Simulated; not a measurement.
Consider CCl$_{3}$HfNO.

Input file:

```
crystal:
  periodic: [false, false, false]
  atoms:
    - {symbol: C, position_ang: [0.525375, -2.099553, 0.021160]}
    - {symbol: Cl, position_ang: [-0.704843, 1.697905, 2.177268]}
    - {symbol: Cl, position_ang: [-2.145520, 1.304539, -1.350708]}
    - {symbol: Cl, position_ang: [1.543619, 2.225651, -0.878948]}
    - {symbol: Hf, position_ang: [-0.256436, 1.021307, -0.010448]}
    - {symbol: "N", position_ang: [0.227434, -0.924449, 0.009084]}
    - {symbol: O, position_ang: [0.810360, -3.225400, 0.032582]}
basis:
  gaussian:
    orbitals: def2-SVPD
hamiltonian:
  xc: {name: PBE0}
output:
  forces: true
  orbitals: {seedname: orbitals}
```

Command:

```sh
dft run input.yaml --threads 2 --pin off --max-ram 6090MiB --events-out events.jsonl --progress --plain --runs-dir runs
```

Geometry: PBE0-D4/def2-SVP; core potentials replace the inner electrons of Hf.

Computed with isolated molecule in a Gaussian basis; Kohn-Sham density functional theory, functional PBE0.

What will maps of the electron density and electron localisation function show?

C–O (1.16 Å): ρ is about 3.6 e/Å³ halfway; the ELF peaks at about 0.85 between the atoms (a short, multiple covalent bond).
C–N (1.21 Å): ρ at the midpoint is about 3 e/Å³; the ELF peaks at about 0.90 between the atoms: a multiple bond.
Hf–N (2.01 Å): ρ is about 0.8 e/Å³ halfway; the ELF peaks at about 0.85 in the valence shell of N, 0.6 Å from its nucleus, and drops to about 0.25 between the two atoms.
Hf–Cl (2.33 Å): ρ at the midpoint is about 0.59 e/Å³; the ELF peaks at about 0.85 in the valence shell of Cl, 0.8 Å from its nucleus, and is about 0.35 at the midpoint.

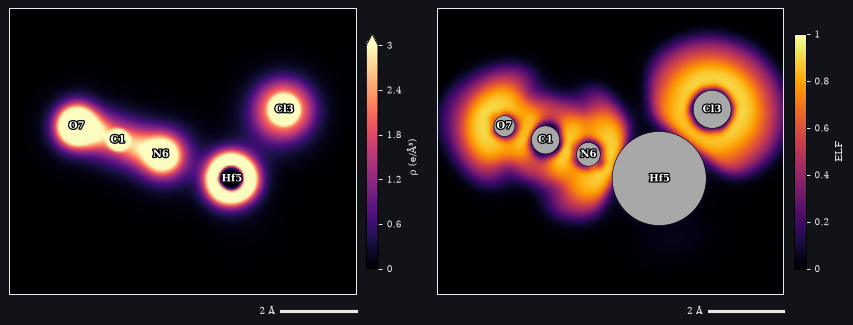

Computed electron density and electron localisation function on the plane of atoms Cl3, Hf5 and N6, in this order. Grey discs cover the atomic cores in the ELF map. 

Timing: the run behind this (7 atoms in its input) took 6 s on 2 threads of Intel Xeon 6975P-C (Granite Rapids). The host was shared with other jobs. The program was a development build.
